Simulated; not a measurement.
# Layer-resolved density of states of Se/W(110)

The density of states of Se/W(110), projected onto the atoms of each layer (PBE, 6 × 6 k-points in the plane). Symbols along the top name the layers, the dashed line is the Fermi level. The brightest or darkest 1 % of values share one colour.

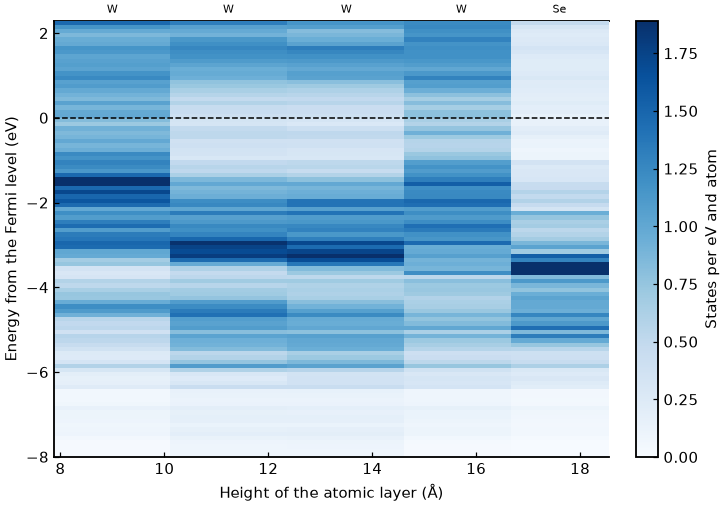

The filled Se states in this window gather around −3.6 eV: 41 % of them lie within 0.75 eV of it. Within 1 eV of the Fermi level the W layer at 9.0 Å has the most states, 0.98 per eV and atom, and the Se layer at 17.6 Å (one atom a cell, where full layers have four) the fewest, 0.18. There is one Se atom to 28.2 Å² of surface. Se sits on the upper face alone, in hollows; whether it would rather sit elsewhere isn't told here. The lower face is bare. Only some of the empty bands were computed, so the map stops below the last of them and may lack states near its top. Spin–orbit coupling is left out.

Cost of the run (relaxation of atoms and DOS, PBE, W16Se, 17 atoms, k-mesh 6×6×1, cutoff 420 eV): 6.7 min of wall time on 4 threads of Arm Neoverse V1, shared host.
